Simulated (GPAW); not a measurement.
# BeSe: electron bands with and without spin–orbit coupling

A single layer of BeSe with a hexagonal cell, flat, with a = 3.618 Å in the plane. Bands by LDA in GPAW; spin–orbit coupling was added to the finished states, not iterated to self-consistency. Each panel has its zero at its own valence-band top.

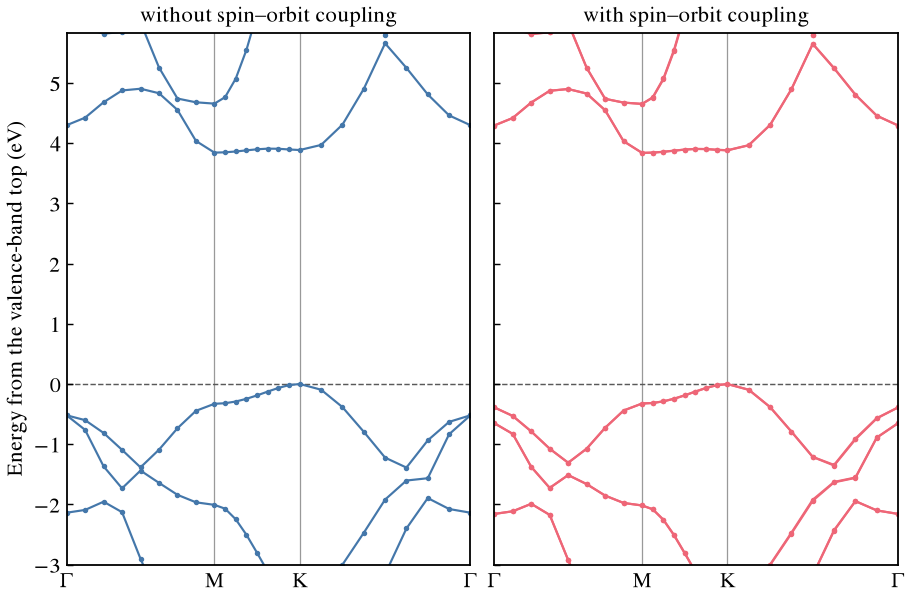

The gap on this path stays at 3.84 eV to within 0.01 eV.

Values given without a source come from calculations.

Measured cost of this study's runs, whether or not they are used above (GPAW, LDA, BeSe, 2 atoms, cutoff 600 eV), all on 8 MPI ranks of AMD EPYC 7R43 (Zen 3), shared host:

| run | k-mesh | wall time |
| --- | --- | --- |
| SCF | 12×12×1 | 7.1 s |
| bands | – | 7.2 s |

Each time is that of one step. Some steps read the files of earlier runs, which need not all be listed here.
